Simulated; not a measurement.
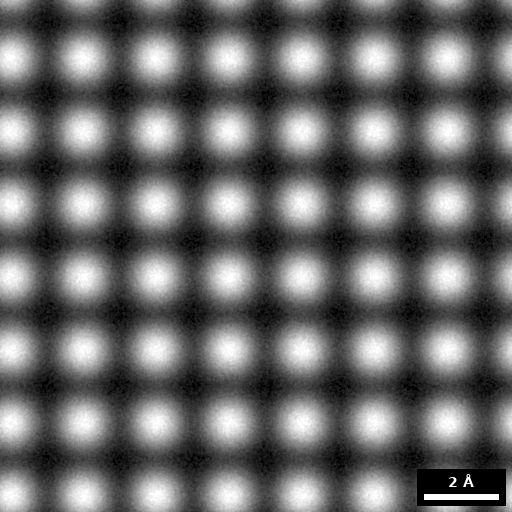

Z-contrast image of Al (Fm-3m, No. 225) along [001]. The image is simulated as a sum over atoms of Z^1.7, blurred by a 1.02 Å probe (no channelling). The probe carries 25 % of its weight in a tail 2.5 times as wide. The display is stretched by a gamma of 0.65; percentages refer to the linear signal. Shot noise was added. Model: the geometry given to an electronic-structure calculation, possibly off equilibrium.

Q: Describe what the image shows.

A: The columns repeat on a square net with a repeat of 1.99 Å (plane group p4mm). All columns are alike (Al). The shortest distance between visible columns is 1.99 Å in projection. Along the beam the structure repeats every 3.98 Å (by the cell; the image doesn't show it).

The LDA single point behind this took 3.9 s of wall time on 4 threads (processor not recorded). The program was a development build.
